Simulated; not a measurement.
## The 2H-MoSSe bilayer (2H stacking) under a gate

How does the 2H-MoSSe bilayer (2H stacking) take up charge from its gate?

Program: an electronic-structure code. Level of theory: plane-wave DFT, PBE-D3(BJ), built-in PAW. Results are calculated unless marked as measured.

## Step 1: The starting structure

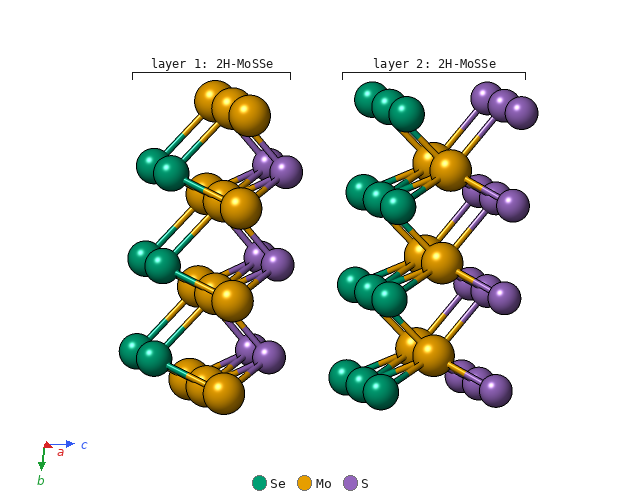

The starting structure, seen from the side, with the c axis across the page (selenium teal, molybdenum orange, sulfur purple). 2×3×1 cells are drawn. Bonds to atoms that aren't drawn are left out. Some periodic images of atoms are drawn too.

The cell holds 6 atoms: 2 Se, 2 Mo and 2 S. Cell: a = 3.250 Å, b = 3.250 Å, c = 50.636 Å, α = 90.0°, β = 90.0°, γ = 120.0°. Regions: layer 1: 2H-MoSSe, 3 atoms (1 Se, 1 Mo and 1 S); layer 2: 2H-MoSSe, 3 atoms (1 Se, 1 Mo and 1 S). Vacuum lies along c.

## Step 2: Relaxation

The starting cell is a guess, so the in-plane lattice and the atoms are relaxed first, with the slab cut off from its images along the normal.

Input file input.yaml:

```yaml
crystal:
  lattice:
    - [3.25, 0.0, 0.0]
    - [-1.625, 2.8145825623, 0.0]
    - [0.0, 0.0, 50.6361427554]
  atoms:
    - { symbol: Se, position: [0.3333333333, 0.6666666667, 0.4028742888] }
    - { symbol: Mo, position: [0.0, 0.0, 0.4385884125] }
    - { symbol: S, position: [0.3333333333, 0.6666666667, 0.469883172] }
    - { symbol: Se, position: [0.0, 0.0, 0.530116828] }
    - { symbol: Mo, position: [0.3333333333, 0.6666666667, 0.5658309517] }
    - { symbol: S, position: [0.0, 0.0, 0.5971257112] }
  periodic: [true, true, false]
kpoints:
  mp_grid: { grid: [12, 12, 1] }
hamiltonian:
  xc: pbe
  dispersion: d3bj
scf:
  occupations: { method: fermi_dirac, width: 0.05 }
  convergence: { dr2_threshold: 1.0e-09 }
relax:
  f_tol: 0.004
  max_steps: 90
  cell: {}
output:
  write_potential: true
  write_density: true
  volumetric_format: npy
```

Started as:

```sh
$ dft run input.yaml --threads 4 --pin off --max-ram 16384MiB --backend cpu --events-out ev --progress --plain --runs-dir out
```

Numbers of over 12 decimals in the logs are rounded to 6 here.

The program printed:

```text
Warning: relax.cell: scf.convergence.dr2_threshold = 1e-9 eV is looser than the 1.5248839739e-10 eV advised for a relaxation that steers and ends on the stress (1e-10 eV for each atom of the cell: 6, times the square of relax.cell.stress_2d_tol = 0.05 N/m over 19.8 Å (the atoms' height at the walk's start and 5 Å past either face), 2.521e-2 GPa, over a crystal's default 0.05). What an SCF threshold leaves in a stress goes as its square root, and in the free energy as the threshold itself, and one threshold admits the most on a small cell: [figures from the program's tests cut] Set scf.convergence.dr2_threshold to 1.5248839739e-10 eV or tighter. [rest of the remark cut]
Engine: dft, aarch64-unknown-linux-gnu
Pseudopotentials: kind: paw
Pseudopotential: Se, paw, valence charge 16, recommended cutoff 420 eV (normal), Se.paw
Pseudopotential: Mo, paw, valence charge 14, recommended cutoff 420 eV (normal), Mo.paw
Pseudopotential: S, paw, valence charge 6, recommended cutoff 420 eV (normal), S.paw
Functional definition: PBE
  parameter kappa = 0.804
  parameter beta = 0.066725
  exchange = pbe_x(kappa = kappa, mu = beta*pi^2/3)
  correlation = pbe_c(beta = beta)
Crystal: 6 atoms, lattice volume = 463.189 Å³
Basis set: ecut = 420 eV, 9229 PW (Γ), exchange–correlation on 48×48×720 points (8 copies of the dense FFT grid, shifted against one another)
Bands: 44, of which v1, the nominal top of the filled ones, is band 36 counted from 1 (35 counted from 0)
Symmetry: 6 space group operations
Space group: P3m1 (ITA 156), of the structure as read, at distance tolerance 7.7e-5 Å
k-points: 19 of 144 (time reversal used)
Non-local potential: Se, projectors of the file, l = 0: 2, l = 1: 2, l = 2: 3, l = 3: 1
Non-local potential: Mo, projectors of the file, l = 0: 3, l = 1: 2, l = 2: 2, l = 3: 1
Non-local potential: S, projectors of the file, l = 0: 2, l = 1: 2, l = 2: 2
PAW form: soft (Blöchl's): semilocal exchange-correlation on the pseudo side does not see the compensation charge
PAW one-centre angular grid: Se, 590 points (default); XC on 64 Gauss nodes
PAW one-centre angular grid: Mo, 590 points (default); XC on 64 Gauss nodes
PAW one-centre angular grid: S, 110 points (default); XC on 64 Gauss nodes
Initial density: superposition of atomic densities (neutral atoms: chi_scale 0, normalization atom), corrected by the library's trained network
Initial wavefunctions: pseudopotential atomic-orbital guess
Functional: x = pbe(κ = 0.804, μ = 0.219515), c = pbe(β = 0.066725)
SCF iter   1: F=—  HF=-22660.998131 eV  |F-HF|=—  |Δ(HF+E_count)|=         —  Δρ=3.48e-3  dr2=2.96e-1  ethr=1.77e-3  ⟨swp⟩=15.9  Hψ=5121  notcnv=0
preconditioner: auto → Resta (q_TF=auto, 2.001 Å⁻¹)  ε∞=2.9  [insulator: Δε(μ)=0.872 eV  Ē_g=7.557 eV  σ=0.050 eV  W_gap=1.00  n_scr=32 (ndim 8)  ℏωp=10.4 eV  f_vac=0.733  D(μ)=0.00/eV (n_scr^D=0)  ε∞_Penn≈2.9  vacuum switching on, ρ_ref=4.1e-3 e/Å³]
SCF iter   2: F=—  HF=-22661.037428 eV  |F-HF|=—  |Δ(HF+E_count)|=   3.93e-2  Δρ=4.14e-3  dr2=7.53e-1  ethr=4.12e-4  ⟨swp⟩=4.2  Hψ=1717  notcnv=0  defer=32  recentre
SCF iter   3: F=—  HF=-22660.983119 eV  |F-HF|=—  |Δ(HF+E_count)|=   5.43e-2  Δρ=1.74e-3  dr2=2.17e-2  ethr=4.12e-4  ⟨swp⟩=3.6  Hψ=1424  notcnv=0  defer=28
SCF iter   4: F=—  HF=-22660.986996 eV  |F-HF|=—  |Δ(HF+E_count)|=   3.88e-3  Δρ=5.92e-4  dr2=7.88e-3  ethr=3.02e-5  ⟨swp⟩=3.3  Hψ=1741  notcnv=0  defer=24
SCF iter   5: F=—  HF=-22660.986513 eV  |F-HF|=—  |Δ(HF+E_count)|=   4.84e-4  Δρ=2.24e-4  dr2=7.32e-4  ethr=1.09e-5  ⟨swp⟩=2.7  Hψ=1139  notcnv=0  defer=24
SCF iter   6: F=—  HF=-22660.986535 eV  |F-HF|=—  |Δ(HF+E_count)|=   2.26e-5  Δρ=1.48e-4  dr2=1.57e-4  ethr=1.02e-6  ⟨swp⟩=3.3  Hψ=1453  notcnv=0  defer=24
SCF iter   7: F=—  HF=-22660.986549 eV  |F-HF|=—  |Δ(HF+E_count)|=   1.40e-5  Δρ=9.93e-5  dr2=1.66e-4  ethr=2.17e-7  ⟨swp⟩=2.9  Hψ=1635  notcnv=0  defer=24
SCF iter   8: F=—  HF=-22660.986543 eV  |F-HF|=—  |Δ(HF+E_count)|=   6.12e-6  Δρ=2.97e-5  dr2=1.25e-5  ethr=2.17e-7  ⟨swp⟩=2.1  Hψ=1013  notcnv=0  defer=24
SCF iter   9: F=—  HF=-22660.986580 eV  |F-HF|=—  |Δ(HF+E_count)|=   3.70e-5  Δρ=2.06e-5  dr2=5.80e-6  ethr=1.74e-8  ⟨swp⟩=3.0  Hψ=1621  notcnv=0  defer=24
SCF iter  10: F=—  HF=-22660.986447 eV  |F-HF|=—  |Δ(HF+E_count)|=   1.33e-4  Δρ=5.67e-6  dr2=2.85e-7  ethr=8.06e-9  ⟨swp⟩=2.9  Hψ=1237  notcnv=0  defer=24
SCF iter  11: F=—  HF=-22660.986447 eV  |F-HF|=—  |Δ(HF+E_count)|=   5.84e-9  Δρ=2.62e-6  dr2=3.17e-8  ethr=3.96e-10  ⟨swp⟩=3.3  Hψ=1724  notcnv=0  defer=24
SCF iter  12: F=—  HF=-22660.986447 eV  |F-HF|=—  |Δ(HF+E_count)|=   4.19e-8  Δρ=7.92e-7  dr2=1.22e-8  ethr=4.40e-11  ⟨swp⟩=3.0  Hψ=1805  notcnv=0  defer=24
SCF iter  13: F=—  HF=-22660.986447 eV  |F-HF|=—  |Δ(HF+E_count)|=   4.19e-9  Δρ=7.53e-7  dr2=2.69e-8  ethr=1.70e-11  ⟨swp⟩=3.1  Hψ=1311  notcnv=0  defer=24
SCF iter  14: F=—  HF=-22660.986447 eV  |F-HF|=—  |Δ(HF+E_count)|=  9.93e-10  Δρ=2.94e-7  dr2=2.44e-9  ethr=1.70e-11  ⟨swp⟩=2.7  Hψ=1097  notcnv=0  defer=24
SCF iter  15: F=-22660.986447 eV  HF=-22660.986447 eV  |F-HF|=1.63e-9  |Δ(HF+E_count)|=  7.28e-12  Δρ=1.57e-7  dr2=3.04e-10  ethr=1.39e-12  ⟨swp⟩=12.1  Hψ=5990  notcnv=0
SCF 1 converged in 15 iterations: F = -22660.986447 eV  dr2 = 3.04e-10
  greatest PAW one-centre occupation: 1.000 electrons in one spin orbital (limit 2), on the Se atom at site 3 (counted from 0), in its partial waves of l = 2
relax step   1: F+E_penalty+E_count = -22660.98644727 eV  Δ(F+E_penalty+E_count) = +0.000e0 eV  max|allowed force component| = 1.547e0 eV/Å  Δτ_max = 0.0000 Å  P = -8.341 N/m  Ω = 463.189 Å³  fix = [c, alpha, beta]  reactions: c -0.000 N/m  (15 SCF iters, accepted)
Crystal: 6 atoms, lattice volume = 457.114 Å³
Basis set: ecut = 420 eV, 9073 PW (Γ), exchange–correlation on 48×48×720 points (8 copies of the dense FFT grid, shifted against one another)
Initial density: handed on by an earlier stage of this run
Initial wavefunctions: those handed on with the density
iter 1 solved again at ethr=4.07e-4 eV; its pass at ethr=3.10e-3 eV (dr2=2.93e-1 eV) is discarded
SCF iter   1: F=—  HF=-22661.017092 eV  |F-HF|=—  |Δ(HF+E_count)|=         —  Δρ=6.58e-3  dr2=3.01e-1  ethr=4.07e-4  ⟨swp⟩=2.0  Hψ=5541  notcnv=0
preconditioner: auto → Resta (q_TF=auto, 2.005 Å⁻¹)  ε∞=2.6  [insulator: Δε(μ)=0.416 eV  Ē_g=8.129 eV  σ=0.050 eV  W_gap=0.97  n_scr=32 (ndim 8)  ℏωp=10.4 eV  f_vac=0.741  D(μ)=0.02/eV (n_scr^D=0)  ε∞_Penn≈2.6  vacuum switching on, ρ_ref=4.8e-3 e/Å³]
SCF iter   2: F=—  HF=-22660.997090 eV  |F-HF|=—  |Δ(HF+E_count)|=   2.00e-2  Δρ=4.44e-3  dr2=1.99e-1  ethr=4.07e-4  ⟨swp⟩=3.7  Hψ=1655  notcnv=0
[...]
SCF iter   8: F=—  HF=-22661.249666 eV  |F-HF|=—  |Δ(HF+E_count)|=   1.45e-5  Δρ=1.90e-5  dr2=8.65e-6  ethr=2.62e-7  ⟨swp⟩=2.3  Hψ=1112  notcnv=0  defer=24
SCF iter   9: F=—  HF=-22661.249659 eV  |F-HF|=—  |Δ(HF+E_count)|=   6.37e-6  Δρ=1.62e-5  dr2=3.54e-6  ethr=1.20e-8  ⟨swp⟩=3.2  Hψ=1500  notcnv=0  defer=24
SCF iter  10: F=—  HF=-22661.249528 eV  |F-HF|=—  |Δ(HF+E_count)|=   1.31e-4  Δρ=4.41e-6  dr2=1.75e-7  ethr=4.92e-9  ⟨swp⟩=3.0  Hψ=1236  notcnv=0  defer=24
SCF iter  11: F=—  HF=-22661.249529 eV  |F-HF|=—  |Δ(HF+E_count)|=   7.83e-8  Δρ=1.79e-6  dr2=2.67e-8  ethr=2.43e-10  ⟨swp⟩=3.7  Hψ=1855  notcnv=0  defer=24
SCF iter  12: F=—  HF=-22661.249529 eV  |F-HF|=—  |Δ(HF+E_count)|=   3.80e-8  Δρ=6.90e-7  dr2=7.18e-9  ethr=3.71e-11  ⟨swp⟩=2.9  Hψ=1354  notcnv=0  defer=24
SCF iter  13: F=—  HF=-22661.249529 eV  |F-HF|=—  |Δ(HF+E_count)|=   5.32e-9  Δρ=4.42e-7  dr2=5.28e-9  ethr=9.98e-12  ⟨swp⟩=3.0  Hψ=1266  notcnv=0  defer=24
SCF iter  14: F=-22661.249529 eV  HF=-22661.249529 eV  |F-HF|=6.37e-10  |Δ(HF+E_count)|=  2.84e-10  Δρ=1.33e-7  dr2=1.68e-10  ethr=1.39e-12  ⟨swp⟩=10.6  Hψ=6858  notcnv=0
SCF 3 converged in 14 iterations: F = -22661.249529 eV  dr2 = 1.68e-10
relax step   3: F+E_penalty+E_count = -22661.24952859 eV  Δ(F+E_penalty+E_count) = -2.631e-1 eV  max|allowed force component| = 3.183e-1 eV/Å  Δτ_max = 0.0943 Å  P = -1.485 N/m  Ω = 453.978 Å³  energy of the carried Pulay correction = +2.614e-4 eV  fix = [c, alpha, beta]  reactions: c -0.000 N/m  (14 SCF iters, accepted)
[...]
relax step   4: F+E_penalty+E_count = -22661.26505273 eV  Δ(F+E_penalty+E_count) = -1.552e-2 eV  max|allowed force component| = 4.463e-2 eV/Å  Δτ_max = 0.0965 Å  P = +0.170 N/m  Ω = 452.894 Å³  energy of the carried Pulay correction = +2.926e-4 eV  fix = [c, alpha, beta]  reactions: c +0.000 N/m  (13 SCF iters, accepted)
[...]
relax step   5: F+E_penalty+E_count = -22661.26524623 eV  Δ(F+E_penalty+E_count) = -1.935e-4 eV  max|allowed force component| = 9.859e-3 eV/Å  Δτ_max = 0.0085 Å  P = +0.056 N/m  Ω = 452.988 Å³  energy of the carried Pulay correction = +2.899e-4 eV  fix = [c, alpha, beta]  reactions: c +0.000 N/m  (11 SCF iters, accepted)
[...]
relax step   6: F+E_penalty+E_count = -22661.26525084 eV  Δ(F+E_penalty+E_count) = -4.607e-6 eV  max|allowed force component| = 2.048e-3 eV/Å  Δτ_max = 0.0012 Å  P = +0.017 N/m  Ω = 453.049 Å³  energy of the carried Pulay correction = +2.881e-4 eV  fix = [c, alpha, beta]  reactions: c +0.000 N/m  (8 SCF iters, accepted)
Initial wavefunctions: pseudopotential atomic-orbital guess (no wavefunctions were taken with the density)
iter 1 solved again at ethr=8.35e-8 eV; its pass at ethr=3.10e-3 eV (dr2=6.01e-5 eV) is discarded
SCF iter   1: F=—  HF=-22661.265130 eV  |F-HF|=—  |Δ(HF+E_count)|=         —  Δρ=1.48e-5  dr2=1.46e-7  ethr=8.35e-8  ⟨swp⟩=6.8  Hψ=9738  notcnv=0
preconditioner: auto → Resta (q_TF=auto, 2.008 Å⁻¹)  ε∞=2.7  [insulator: Δε(μ)=0.871 eV  Ē_g=7.963 eV  σ=0.050 eV  W_gap=1.00  n_scr=32 (ndim 8)  ℏωp=10.5 eV  f_vac=0.741  D(μ)=0.00/eV (n_scr^D=0)  ε∞_Penn≈2.7  vacuum switching on, ρ_ref=4.6e-3 e/Å³]
SCF iter   2: F=—  HF=-22661.264942 eV  |F-HF|=—  |Δ(HF+E_count)|=   1.87e-4  Δρ=7.44e-6  dr2=3.53e-8  ethr=2.03e-10  ⟨swp⟩=4.3  Hψ=2314  notcnv=0
SCF iter   3: F=—  HF=-22661.264942 eV  |F-HF|=—  |Δ(HF+E_count)|=   3.14e-8  Δρ=1.53e-6  dr2=8.57e-9  ethr=4.91e-11  ⟨swp⟩=2.8  Hψ=1631  notcnv=0
SCF iter   4: F=—  HF=-22661.264942 eV  |F-HF|=—  |Δ(HF+E_count)|=   2.23e-9  Δρ=7.86e-7  dr2=1.96e-8  ethr=1.19e-11  ⟨swp⟩=3.6  Hψ=1848  notcnv=0
SCF iter   5: F=—  HF=-22661.264942 eV  |F-HF|=—  |Δ(HF+E_count)|=   1.12e-9  Δρ=3.73e-7  dr2=3.10e-9  ethr=1.19e-11  ⟨swp⟩=1.8  Hψ=951  notcnv=0
SCF iter   6: F=-22661.264942 eV  HF=-22661.264942 eV  |F-HF|=2.62e-10  |Δ(HF+E_count)|=  1.35e-10  Δρ=1.27e-7  dr2=3.21e-10  ethr=1.39e-12  ⟨swp⟩=13.7  Hψ=6992  notcnv=0
SCF 7 converged in 6 iterations: F = -22661.264942 eV  dr2 = 3.21e-10
relax step   7: F+E_penalty+E_count = -22661.26494236 eV  Δ(F+E_penalty+E_count) = +3.085e-4 eV  max|allowed force component| = 2.003e-3 eV/Å  Δτ_max = 0.0000 Å  P = +0.020 N/m  Ω = 453.049 Å³  fix = [c, alpha, beta]  reactions: c +0.000 N/m  stress off target by 2.01e-2 N/m on what of the cell is left free  SCF on the basis re-selected at this cell (its energy is not comparable with the rows above)  (6 SCF iters)
basis re-selected at this cell: Δ(F+E_penalty+E_count) = +3.085e-4 eV, ΔP = +0.003 N/m vs the last step (what re-selecting the basis moved, of the pressure what is left beyond the Pulay correction that the steps carried, after the strain that the cell walked since its last selection, with what the two solves' SCF thresholds leave and, on support functions, any second-order correction that the steps lacked; it is no m [...]
SCF converged after 6 iterations
Free energy (F): -22661.264942 eV
Harris-Foulkes:  -22661.264942 eV  (|F-HF|=2.62e-10)
Internal energy: -22661.264933 eV  (E = F + TS)
E sigma→0 (E₀):  -22661.264937 eV
Entropy (-TS):   -0.000010 eV (-0.002 meV/atom)
Fermi energy:    -4.750013 eV
--- Per-component energies (eV) ---
  E_band       = -2194.020208
  E_kinetic    = 1336.644672
  E_local      = -468542.260667  (includes V_loc(G=0)·N_el)
  E_nonlocal   = -848.866269
  E_hartree    = 233276.228906
  E_xc         = -771.858088
  E_vxc        = -832.346151  (∫ρ·V_xc dr)
  E_paw        = -11425.584007  (= ΣΔE_a)
  E_vpaw       = 140.348560  (= ΣTr[D̂ρ^β])
  E_aug_tail   = -0.001111  (compensation charges beyond the density's cutoff)
  E_ewald      = 224316.793427
  E_disp       = -2.361794  (pairwise vdW)
  E_smearing   = -0.000010  (= −TS)
  E_closure    = -0.000000  (closes the sum)
  Σ components = -22661.264942   (vs F -22661.264942, Δ=0.00e0)
--- Forces (eV/Å), atoms counted from 1 ---
  atom   1  Se     0.00000000     0.00000000     0.00200390
  atom   2  Mo     0.00000000     0.00000000    -0.00137016
  atom   3  S      0.00000000     0.00000000    -0.00090138
  atom   4  Se     0.00000000    -0.00000000     0.00168250
  atom   5  Mo     0.00000000    -0.00000000    -0.00047789
  atom   6  S      0.00000000    -0.00000000    -0.00093165
  max |Σ_I F_I| component: 5.33e-6 eV/Å
--- 2D stress c σ (N/m, compression-positive) ---
        0.020121       0.000000      -0.000000
        0.000000       0.020121      -0.000000
       -0.000000      -0.000000       0.000000
  P = ½ c Tr σ = 0.0201 N/m
--- Band table (eV; the first three rows and the last of 19) ---
  k-point 0: bands = [... 32 lower, -6.4407, -6.4407, -5.7631, -5.1394, -3.0790, -3.0790, -2.7207, -2.7207, ... 4 higher]
  k-point 1: bands = [... 32 lower, -6.5799, -6.4628, -5.7312, -5.2625, -3.2323, -3.0846, -3.0099, -2.7699, ... 4 higher]
  k-point 2: bands = [... 32 lower, -6.8139, -6.5518, -5.9865, -5.5850, -3.7703, -3.3210, -3.2511, -2.8889, ... 4 higher]
  k-point 18: bands = [... 32 lower, -7.9267, -7.4348, -5.9527, -5.3106, -4.2623, -3.6183, -3.2697, -2.5702, ... 4 higher]
  the weakly bound empty levels are not read free of the cell's end (no_gap_told)
--- Relaxed structure (6 steps of the walk, 5 accepted, 1 SCFs on fresh bases) ---
  F+E_penalty+E_count = -22661.26494236 eV   max|allowed force component| = 2.003e-3 eV/Å   (the final SCF, on the basis selected at the relaxed cell)
  cell:  # Å, volume = 453.0487 Å³
    - [3.214229, -2.6475700304398217e-18, 0]
    - [-1.607115, 2.783604, 0]
    - [0, 0, 50.6361427554]
  atoms:
    - { symbol: Se, position: [0.333333, 0.666667, 0.406769] }
    - { symbol: Mo, position: [-2.2397301553989513e-18, -2.775557561562891e-17, 0.440531] }
    - { symbol: S, position: [0.333333, 0.666667, 0.470802] }
    - { symbol: Se, position: [7.029892046348845e-19, -2.775557561562891e-17, 0.529507] }
    - { symbol: Mo, position: [0.333333, 0.666667, 0.563258] }
    - { symbol: S, position: [4.1201490122151514e-18, -2.775557561562891e-17, 0.593553] }
```

Elapsed: 92 s, on 4 threads of Arm Neoverse V1, shared host; peak memory 1 GiB; 6 min of CPU time.

Relaxation path:

| step | energy less that of the first step (eV) | largest force component (eV/Å) | volume (Å³) |
| --- | --- | --- | --- |
| 1 | 0.0000 | 1.5474 | 463.19 |
| 2 | 0.0174 | 2.2712 | 457.11 |
| 3 | -0.2631 | 0.3183 | 453.98 |
| 4 | -0.2786 | 0.0446 | 452.89 |
| 5 | -0.2788 | 0.0099 | 452.99 |
| 6 | -0.2788 | 0.0020 | 453.05 |
| 7* | -0.2785 | 0.0020 | 453.05 |

Relaxation steps marked * repeat the geometry before them on a plane-wave basis chosen anew for their cell, so energy and pressure can jump there. Relaxation step 2 was tried and not accepted.

Forces are held to the 6 operations that the run works with; a distortion that breaks them can't arise in this run.

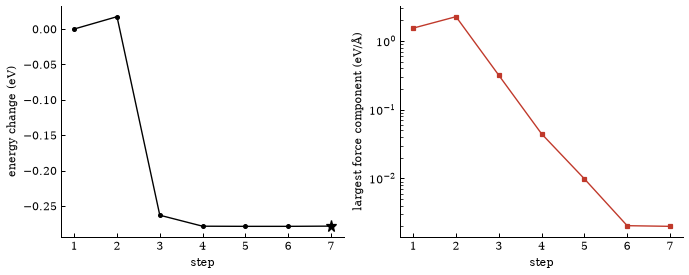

Energy and largest force along the relaxation. Stars mark steps on a basis chosen anew.

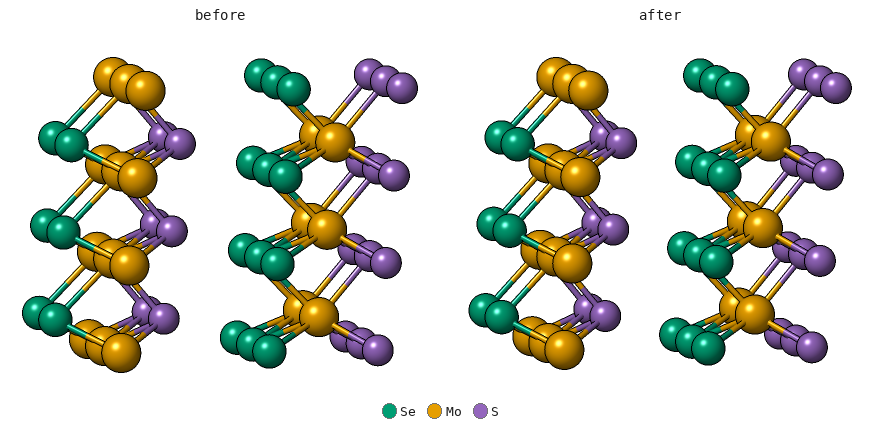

Before and after, at one scale. Bonds to atoms that aren't drawn are left out.

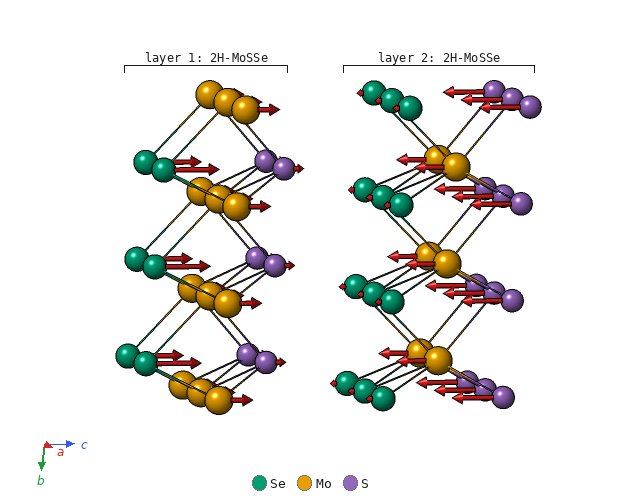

Displacements in the relaxation, exaggerated, measured against the changing cell; the longest in the cell stands for 0.20 Å. Bonds to atoms that aren't drawn are left out. 2×3×1 cells are drawn. Some periodic images of atoms are drawn too.

| cell as run | before | after | change |
| --- | --- | --- | --- |
| a (Å) | 3.250 | 3.214 | -1.1 % |
| b (Å) | 3.250 | 3.214 | -1.1 % |

The atoms that moved most (Å, along periodic axes as changes of fractional coordinates times the final cell, across vacuum about the mean position):

| atom | dx | dy | dz | length |
| --- | --- | --- | --- | --- |
| Se1 | 0.000 | 0.000 | 0.197 | 0.197 |
| S6 | 0.000 | 0.000 | -0.181 | 0.181 |
| Mo5 | 0.000 | 0.000 | -0.130 | 0.130 |
| Mo2 | 0.000 | 0.000 | 0.098 | 0.098 |
| S3 | 0.000 | 0.000 | 0.047 | 0.047 |
| Se4 | 0.000 | 0.000 | -0.031 | 0.031 |

The relaxed structure:

```xyz
6
Lattice="3.2142 0.0000 0.0000 -1.6071 2.7836 0.0000 0.0000 0.0000 50.6361" Properties=species:S:1:pos:R:3
Se    0.0000    1.8557   20.5972
Mo    0.0000    0.0000   22.3068
S     0.0000    1.8557   23.8396
Se    0.0000    0.0000   26.8122
Mo    0.0000    1.8557   28.5212
S     0.0000    0.0000   30.0552
```

The lattice constant a goes from 3.250 to 3.214 Å.

(Continued in part 2 of 3.)

[Logs are printed without paths, hosts, clocks, repeated set-up lines and the standing remarks that a program may print on its own settings, such as how far it seeks lower states.]

[Hosts, paths, dates, database ids (printed as entryN), source tags and the programs' standing remarks are cut or masked in the printed files.]

[Maps of the electrostatic potential energy from the program leave out the sawtooth potential of an applied field or a dipole correction, so their vacuum need not be flat; planar profiles and work functions include it.]
